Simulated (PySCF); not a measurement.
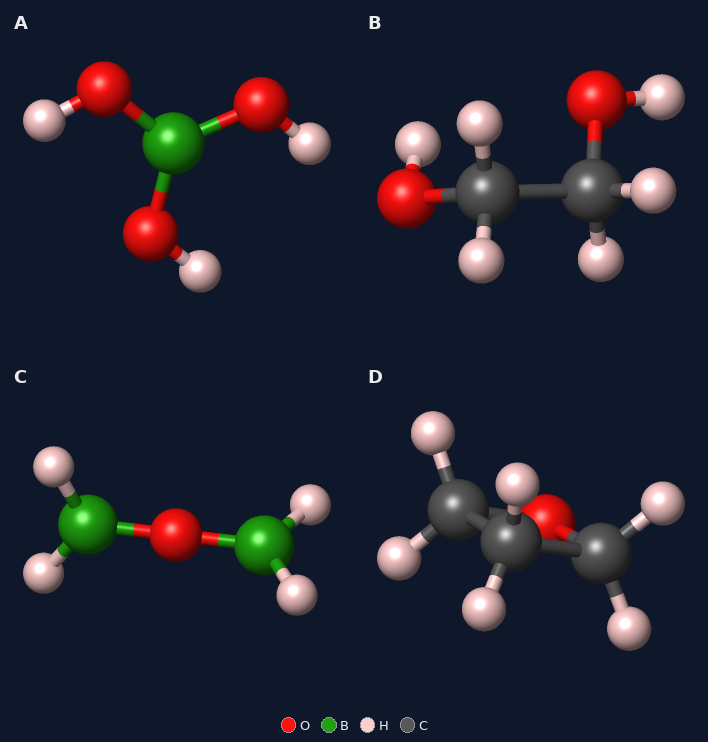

(Drawn from a calculation with PySCF.)

```xyz
7
charge 0, multiplicity 1
B    -1.2871   -0.0532   -0.1223
O     0.0007    0.0015   -0.0029
B     1.2887    0.0546    0.1149
H    -1.8108    0.4946   -1.0271
H    -1.9215   -0.6489    0.6750
H     1.7800    0.9317    0.7331
H     1.9533   -0.7753   -0.3977
```

Which panel shows the molecule in this file?

Answer. C. The file holds B2H4O, `BOB`.

Run times: 4 timed runs behind this (inputs of 7 to 10 atoms) took 3.5 to 6.2 s of wall time each, on one thread (processor not recorded).
